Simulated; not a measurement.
# Simulated STM of Pb(310), part 3 of 3

Wanted: filled- and empty-state images of Pb(310).

Plane-wave DFT, LDA, built-in PAW (the session's first sound run).

So far, work function, upper face (eV): step 2 (relaxing the slab, LDA) 4.04; step 3 (images and spectra, LDA) 4.05; step 4 (another functional: hamiltonian.xc = "rpbe") 3.61.

## Step 5: Another functional: hamiltonian.xc = "r2scan"

This step: plane-wave DFT, r2SCAN, built-in PAW; Tersoff-Hamann images, but for the change named below.

The geometry is kept and the functional is r2SCAN; other changes against the main runs: but for the change named below files and cutoff 420 → 500.

Input file input.yaml:

```yaml
crystal:
  lattice:
    - [4.95, 0.0, 0.0]
    - [0.0, 7.82663721, 0.0]
    - [0.0, 0.0, 25.6093009298]
  atoms:
    - { symbol: Pb, position: [0.5, 0.9, 0.331910661] }
    - { symbol: Pb, position: [0.0, 0.2, 0.362472359] }
    - { symbol: Pb, position: [0.5, 0.5, 0.393034057] }
    - { symbol: Pb, position: [0.0, 0.8, 0.423595755] }
    - { symbol: Pb, position: [0.5, 0.0984892817, 0.4447371657] }
    - { symbol: Pb, position: [0.0, 0.3991096361, 0.4755154767] }
    - { symbol: Pb, position: [0.5, 0.6933805367, 0.5137020866] }
    - { symbol: Pb, position: [0.0, -0.0056957999, 0.5375014072] }
    - { symbol: Pb, position: [0.5, 0.2973867561, 0.5670003035] }
    - { symbol: Pb, position: [0.0, 0.5949323729, 0.5952138639] }
    - { symbol: Pb, position: [0.5, 0.9155007623, 0.6232163711] }
    - { symbol: Pb, position: [0.0, 0.2038681212, 0.645660805] }
kpoints:
  mp_grid: { grid: [12, 8, 1] }
hamiltonian:
  xc: r2scan
scf:
  occupations: { method: fermi_dirac, width: 0.05 }
  convergence: { dr2_threshold: 1.0e-09 }
  n_extra_bands: 25
efield:
  axis: 3
  dipole_correction: true
  ramp_position: 0.97
  ramp_width: 0.06
output:
  band_densities: [{ e_range: [-0.4, 0] }, { e_range: [0, 0.4] }]
  write_potential: true
  write_density: true
  volumetric_format: npy
```

On the command line:

```
$ dft run input.yaml --threads 4 --pin off --max-ram 6144MiB --backend cpu --events-out ev --progress --plain --runs-dir out
```

Numbers of over 12 decimals in the logs are rounded to 6 here.

Log:

```text
[...]
Crystal: 12 atoms, lattice volume = 992.152 Å³
Basis set: ecut = 500 eV, 25095 PW (Γ), exchange–correlation on 160×240×768 points (64 copies of the dense FFT grid, shifted against one another)
Bands: 109, of which v1, the nominal top of the filled ones, is band 84 counted from 1 (83 counted from 0)
Symmetry: 2 space group operations
[...]
k-points: 35 of 96 (time reversal used)
[...]
SCF iter   1: F=—  HF=-143048.202810 eV  |F-HF|=—  |Δ(HF+E_count)|=         —  Δρ=4.23e-3  dr2=1.41e-1  dr2_τ=1.52e-2  ethr=1.77e-3  p=-0.010 e·Å  D=-1.75e-3 V/Å  ΔV_dip=0.04 eV  dr2_dipole=1.41e-4  V_vac-E_F(+/−)=3.73/3.68 eV  ⟨swp⟩=6.8  Hψ=15933  notcnv=0  defer=288
[...]
SCF iter  11: F=-143048.222035 eV  HF=-143048.222035 eV  |F-HF|=1.75e-10  |Δ(HF+E_count)|=  8.73e-11  Δρ=3.75e-8  dr2=1.98e-11  dr2_τ=8.71e-13  ethr=1.00e-12  p=-0.012 e·Å  D=-2.17e-3 V/Å  ΔV_dip=0.06 eV  dr2_dipole=9.38e-15  V_vac-E_F(+/−)=3.82/3.77 eV  ⟨swp⟩=2.0  Hψ=8600  notcnv=0
SCF 1 converged in 11 iterations: F = -143048.222035 eV  dr2 = 1.98e-11
[...]
WARN: The input density's exchange-correlation potential varies sharply where the density is thin. Do not read a vacuum level from v_tot or v_xc, or from such a field of the output density. On a cell that repeats whose density bears no net charge and no dipole along the vacuum's axis use v_es (v_loc + v_h of the components); under efield.dipole_correction with no amplitude use v_es + v_field, which holds any external [...]
SCF converged after 11 iterations
an eigenvalue changed by more than its tolerance at an iteration that met the thresholds in force, so the SCF went on 1 time: the last check found none over its tolerance
Free energy (F): -143048.222035 eV
[...]
Internal energy: -143048.157340 eV  (E = F + TS)
E sigma→0 (E₀):  -143048.189688 eV
Entropy (-TS):   -0.064695 eV (-5.391 meV/atom)
Fermi energy:    1.600996 eV
Dipole field:    D = -0.002167 V/Å  (p = -0.011879 e·Å, saw-weighted, corrected)
Work function:   Φ+ = 3.8230 eV   Φ− = 3.7675 eV
[...]
--- Band table (eV; the first three rows and the last of 35) ---
  k-point 0: bands = [... 80 lower, 1.1152, 1.2587, 1.2737, 1.3346, 1.5487, 1.9404, 2.0953, 2.4671, ... 21 higher]
  k-point 1: bands = [... 80 lower, 0.6872, 0.7972, 1.3435, 1.5790, 1.9154, 1.9696, 2.1084, 2.2101, ... 21 higher]
  k-point 2: bands = [... 80 lower, 0.5154, 0.9272, 1.2948, 1.5003, 1.8100, 1.8793, 2.2094, 2.5431, ... 21 higher]
  k-point 34: bands = [... 80 lower, 0.4822, 0.5099, 0.6222, 0.7306, 0.8201, 0.8713, 2.1775, 2.1888, ... 21 higher]
--- Band densities, each state counted as filled ---
  window                                       electrons  max residual (eV)  cut levels
  e_range: [-0.4, 0]                            2.708333             2.3e-6           0
  e_range: [0, 0.4]                             2.937500             4.1e-6           0
```

Wall time 3 min (4 threads of Intel Xeon Platinum 8488C (Sapphire Rapids), shared host); peak memory 5.5 GiB.

This step gave:

| Property | Result |
| --- | --- |
| energy at zero smearing | -143048.1897 eV |
| work function, upper face | 3.823 eV |
| work function, lower face | 3.768 eV |
| dipole along the normal | -0.01188 e·Å |
| decay constant at -0.4 V | 1.111 Å⁻¹ |
| decay constant at +0.4 V | 1.044 Å⁻¹ |
| step between the vacuum levels | 0.05549 eV |

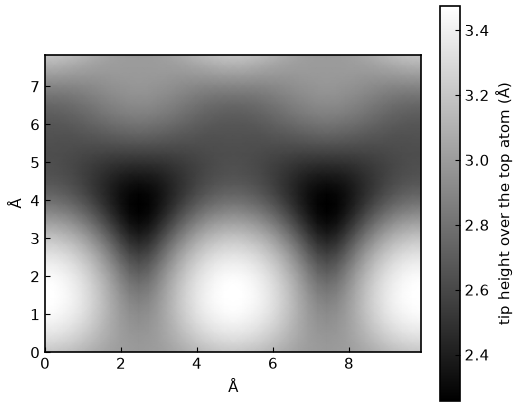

Tip height over the top atom over a1 and a2. Constant current at the density 7.590e-05 e/Å^3, sample bias -0.4 V. The cell is repeated, with its origin at the lower left corner.

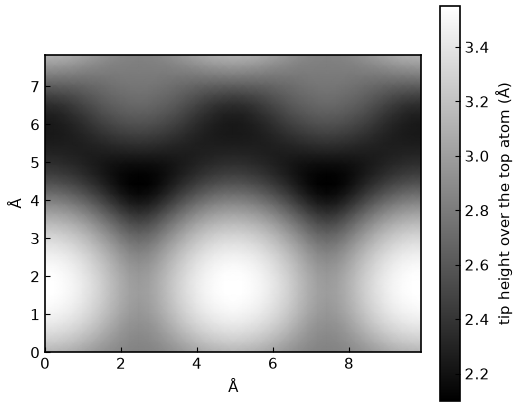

Tip height over the top atom over a1 and a2. Constant current at the density 1.306e-04 e/Å^3, sample bias +0.4 V. The cell is repeated, with its origin at the lower left corner.

The work function comes to 3.82 eV, -0.22 eV from the first level.

## Step 6: The same run with other settings

This step: plane-wave DFT, LDA, built-in PAW; Tersoff-Hamann images.

A run with a changed input: it repeats the earlier run that gave the images with kpoints.mp_grid.grid from [12, 8, 1] to [3, 2, 1]; its output block differs too.

Edit input.yaml of step 5 so:

```diff
@@ -19,5 +19,5 @@
 kpoints:
-  mp_grid: { grid: [12, 8, 1] }
+  mp_grid: { grid: [3, 2, 1] }
 hamiltonian:
-  xc: r2scan
+  xc: lda
 scf:
```

Log:

```text
[...]
Crystal: 12 atoms, lattice volume = 992.152 Å³
Basis set: ecut = 420 eV, 19359 PW (Γ)
Bands: 109, of which v1, the nominal top of the filled ones, is band 84 counted from 1 (83 counted from 0)
Symmetry: 2 space group operations
[...]
k-points: 4 of 6
[...]
SCF iter   1: F=—  HF=-139225.489633 eV  |F-HF|=—  |Δ(HF+E_count)|=         —  Δρ=3.34e-3  dr2=1.79e-1  ethr=1.77e-3  p=-0.010 e·Å  D=-1.75e-3 V/Å  ΔV_dip=0.04 eV  dr2_dipole=4.88e-5  V_vac-E_F(+/−)=4.06/4.02 eV  ⟨swp⟩=7.2  Hψ=2029  notcnv=0  defer=37
[...]
SCF iter  10: F=-139225.453340 eV  HF=-139225.453340 eV  |F-HF|=4.37e-10  |Δ(HF+E_count)|=   6.84e-9  Δρ=2.24e-7  dr2=7.85e-10  ethr=1.00e-12  p=-0.008 e·Å  D=-1.47e-3 V/Å  ΔV_dip=0.04 eV  dr2_dipole=1.03e-10  V_vac-E_F(+/−)=4.14/4.10 eV  ⟨swp⟩=13.8  Hψ=2295  notcnv=0
SCF 1 converged in 10 iterations: F = -139225.453340 eV  dr2 = 7.85e-10
[...]
SCF converged after 10 iterations
Free energy (F): -139225.453340 eV
[...]
Internal energy: -139225.383188 eV  (E = F + TS)
E sigma→0 (E₀):  -139225.418264 eV
Entropy (-TS):   -0.070152 eV (-5.846 meV/atom)
Fermi energy:    1.260705 eV
Dipole field:    D = -0.001473 V/Å  (p = -0.008075 e·Å, saw-weighted, corrected)
Work function:   Φ+ = 4.1415 eV   Φ− = 4.1038 eV
[...]
--- Band table (eV) ---
  k-point 0: bands = [... 80 lower, 0.9329, 0.9412, 1.0337, 1.1140, 1.2129, 1.6352, 1.7542, 2.1793, ... 21 higher]
  k-point 1: bands = [... 80 lower, 0.3252, 0.4777, 0.9728, 1.0323, 1.3736, 1.7610, 2.1427, 2.4161, ... 21 higher]
  k-point 2: bands = [... 80 lower, 0.2079, 0.3896, 0.9500, 1.3247, 1.4440, 2.1378, 2.5211, 2.6150, ... 21 higher]
  k-point 3: bands = [... 80 lower, 0.1414, 0.2282, 0.6572, 0.9708, 1.2891, 1.4341, 1.6453, 2.3770, ... 21 higher]
--- Band densities, each state counted as filled ---
  window                                       electrons  max residual (eV)  cut levels
  e_range: [-0.4, 0]                            3.666667             2.7e-6           0
  e_range: [0, 0.4]                             4.000000             6.0e-5           0
```

Elapsed: 14 s, on 4 threads; peak memory 1.9 GiB; 44 s of CPU time.

```csv
quantity,this run,earlier run,difference
"work function, upper face (eV)",4.142,4.046,0.096
"work function, lower face (eV)",4.104,3.993,0.11
dipole along the normal (e·Å),-0.008075,-0.01131,0.0032
decay constant at -0.4 V (Å⁻¹),1.102,1.117,-0.015
"corrugation at -0.4 V, setpoint from 3 Å (Å)",1.256,1.224,0.032
decay constant at +0.4 V (Å⁻¹),1.109,1.053,0.056
"corrugation at +0.4 V, setpoint from 3 Å (Å)",1.844,1.539,0.31
```

What moves beyond 0.01 in its unit (for the dipole 0.5 % and 5e-5 e·Å, for corrugations under 0.1 Å a tenth of their size): dipole along the normal (+0.00324 e·Å), corrugation at +0.4 V, setpoint from 3 Å (+0.306 Å), work function, lower face (+0.111 eV), work function, upper face (+0.0959 eV) and decay constant at +0.4 V (+0.0562 Å⁻¹), among others.

The change shows in the results, which are not taken further.

## Step 7: The same run with other settings

An input spoilt on purpose, to show how the run answers: it repeats the earlier run that gave the images with scf.max_iter to 5; its output block differs too.

Edit input.yaml of step 6 so:

```diff
@@ -19,3 +19,3 @@
 kpoints:
-  mp_grid: { grid: [3, 2, 1] }
+  mp_grid: { grid: [12, 8, 1] }
 hamiltonian:
@@ -26,2 +26,3 @@
   n_extra_bands: 25
+  max_iter: 5
 efield:
```

Log:

```text
scf.n_extra_bands = 25 over 84 filled bands (N_el = 168.0): the run solves 109 bands
Engine: dft, x86_64-unknown-linux-gnu
Pseudopotentials: kind: paw
Pseudopotential: Pb, paw, valence charge 14, recommended cutoff 420 eV (normal), Pb.paw
Functional definition: SPW92
  exchange = slater_x
  correlation = pw_c
Crystal: 12 atoms, lattice volume = 992.152 Å³
Basis set: ecut = 420 eV, 19359 PW (Γ)
Bands: 109, of which v1, the nominal top of the filled ones, is band 84 counted from 1 (83 counted from 0)
Symmetry: 2 space group operations
Space group: Pm (ITA 6), of the structure as read, at distance tolerance 1.0e-4 Å
k-points: 35 of 96 (time reversal used)
Non-local potential: Pb, projectors of the file, l = 0: 2, l = 1: 2, l = 2: 2, l = 3: 2
PAW form: soft (Blöchl's): semilocal exchange-correlation on the pseudo side does not see the compensation charge
PAW frozen core: Pb, regenerated for the run's functional, and the local potential with it (the file was generated under x = pbe(κ = 0.804, μ = 0.219515), c = pbe(β = 0.066725))
PAW one-centre angular grid: Pb, 590 points (default); XC on 64 Gauss nodes
Initial density: superposition of atomic densities (neutral atoms: chi_scale 0, normalization atom), corrected by the library's trained network
Initial wavefunctions: pseudopotential atomic-orbital guess
Functional: x = slater, c = lda
SCF iter   1: F=—  HF=-139225.510103 eV  |F-HF|=—  |Δ(HF+E_count)|=         —  Δρ=3.15e-3  dr2=8.20e-2  ethr=1.77e-3  p=-0.010 e·Å  D=-1.75e-3 V/Å  ΔV_dip=0.04 eV  dr2_dipole=3.90e-5  V_vac-E_F(+/−)=4.00/3.96 eV  ⟨swp⟩=7.5  Hψ=17911  notcnv=0  defer=312
efield: sawtooth ramp at fractional position 0.9700 (set: `efield.ramp_position`, or a place that a band, a saddle search or an elastic batch's reference lends), width 0.0600; the density the first Hamiltonian is built on has a dipole p = -0.010 e·Å; the dipole correction subtracts the counter field D = -1.75e-3 V/Å, which shifts the + side's vacuum level by +0.04 eV against the − side's; the planar-averaged density in the ramp window peaks in size at 6.3e-6 e/Å³
preconditioner: auto → LDOS  [metal: Δε(μ)=0.023 eV  Ē_g=16.365 eV  σ=0.050 eV  W_gap=0.12  n_scr=138 (ndim 8)  ℏωp=15.3 eV  f_vac=0.582  D(μ)=8.45/eV (n_scr^D=24)  β→1.0]
SCF iter   2: F=—  HF=-139225.502570 eV  |F-HF|=—  |Δ(HF+E_count)|=   7.53e-3  Δρ=1.54e-3  dr2=2.13e-2  ethr=4.88e-5  p=-0.011 e·Å  D=-2.02e-3 V/Å  ΔV_dip=0.05 eV  dr2_dipole=3.60e-5  V_vac-E_F(+/−)=4.04/3.99 eV  ⟨swp⟩=2.0  Hψ=7756  notcnv=0  defer=469
SCF iter   3: F=—  HF=-139225.493909 eV  |F-HF|=—  |Δ(HF+E_count)|=   8.66e-3  Δρ=3.30e-4  dr2=1.70e-3  ethr=1.27e-5  p=-0.011 e·Å  D=-2.02e-3 V/Å  ΔV_dip=0.05 eV  dr2_dipole=8.90e-6  V_vac-E_F(+/−)=4.04/3.99 eV  ⟨swp⟩=12.1  Hψ=30895  notcnv=0
SCF iter   4: F=—  HF=-139225.493731 eV  |F-HF|=—  |Δ(HF+E_count)|=   1.78e-4  Δρ=8.42e-5  dr2=1.14e-4  ethr=1.01e-6  p=-0.011 e·Å  D=-2.05e-3 V/Å  ΔV_dip=0.05 eV  dr2_dipole=6.14e-7  V_vac-E_F(+/−)=4.04/3.99 eV  ⟨swp⟩=7.6  Hψ=17697  notcnv=0
SCF iter   5: F=—  HF=-139225.493713 eV  |F-HF|=—  |Δ(HF+E_count)|=   1.83e-5  Δρ=2.34e-5  dr2=8.51e-6  ethr=6.79e-8  p=-0.011 e·Å  D=-2.06e-3 V/Å  ΔV_dip=0.05 eV  dr2_dipole=1.24e-7  V_vac-E_F(+/−)=4.04/3.99 eV  ⟨swp⟩=6.2  Hψ=13855  notcnv=0
Error: did not converge after 5 iterations: dr2 = 8.51e-6 (threshold 1.00e-9), under the density mixer `msr1`, which `scf.mixing.algorithm: auto` chose by the deck's other keys (type `scf.mixing.algorithm: msr1` to keep it); raise `scf.max_iter`, which need not help a stalled SCF, or adjust the mixing (`scf.mixing`) or, under a smearing, its width (`scf.occupations.width`, in either direction: another width is another result); this SCF holds its density and magnetisation to the symmetry operations that it keeps, and cannot end on a state that breaks one of them: if the state sought breaks one, re-run with `crystal.symmetry.detect: [rest of the remark cut]
```

Run time: 69 s. Hardware: 4 threads; peak memory 3.7 GiB.

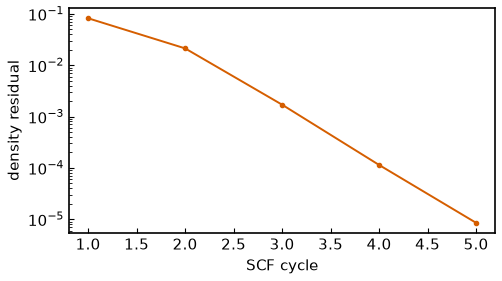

Residual by cycle in this run.

The run stopped without converging, so none of its numbers is a property of the system.

After 5 cycles the residual stands at 8.5e-6. The cap of 5 cycles in the input ended the loop.

The program's message: “Error: did not converge after 5 iterations: dr2 = 8.51e-6 (threshold 1.00e-9), under the density mixer `msr1`, which `scf.mixing.algorithm: auto` chose by the deck's other keys (type `scf.mixing.algor …”

The fault put into the input: too few SCF iterations.

## Step 8: What came out

* work function: 4.05 eV
* filled states, sample bias -0.05 V, setpoint the mean density at 3 Å: corrugation 1.1 Å, highest over Pb
* filled states, sample bias -0.05 V, setpoint the mean density at 4.5 Å: corrugation 0.68 Å, highest over Pb
* filled states, sample bias -0.4 V, setpoint the mean density at 3 Å: corrugation 1.2 Å, highest over Pb
* filled states, sample bias -0.4 V, setpoint the mean density at 4.5 Å: corrugation 0.75 Å, highest over Pb
* filled states, sample bias -1.2 V, setpoint the mean density at 3 Å: corrugation 1.3 Å, highest over Pb
* filled states, sample bias -1.2 V, setpoint the mean density at 4.5 Å: corrugation 0.84 Å, highest over Pb
* empty states, sample bias +0.05 V, setpoint the mean density at 3 Å: corrugation 1.3 Å, highest over Pb
* empty states, sample bias +0.05 V, setpoint the mean density at 4.5 Å: corrugation 1.0 Å, highest over Pb
* empty states, sample bias +0.4 V, setpoint the mean density at 3 Å: corrugation 1.5 Å, highest over Pb
* empty states, sample bias +0.4 V, setpoint the mean density at 4.5 Å: corrugation 1.1 Å, highest over Pb
* empty states, sample bias +1.2 V, setpoint the mean density at 3 Å: corrugation 1.4 Å, highest over Pb
* empty states, sample bias +1.2 V, setpoint the mean density at 4.5 Å: corrugation 0.91 Å, highest over Pb

What this shows: The bright spots lie over Pb in the filled states and over Pb in the empty states, with corrugations from 0.68 to 1.5 Å. Between 3 and 5 Å the density falls as exp(−2κz) with κ from 1.00 to 1.15 Å⁻¹, so the current drops by a factor of 7.4 to 10 per ångström. On this stepped face the corrugation is mostly the profile of the step. Windows of 0.1 eV or less hold few states of the mesh, so their images are sensitive to sampling. The Tersoff-Hamann model takes an s-wave tip and leaves out forces between tip and sample. The in-plane cell was held at the value typed in, not relaxed. Spin-orbit coupling is left out, which matters for the bands of elements this heavy.

[Logs are printed without paths, hosts, clocks, repeated set-up lines and the standing remarks that a program may print on its own settings, such as how far it seeks lower states.]

[Hosts, paths, dates, database ids (printed as entryN), source tags and the programs' standing remarks are cut or masked in the printed files.]
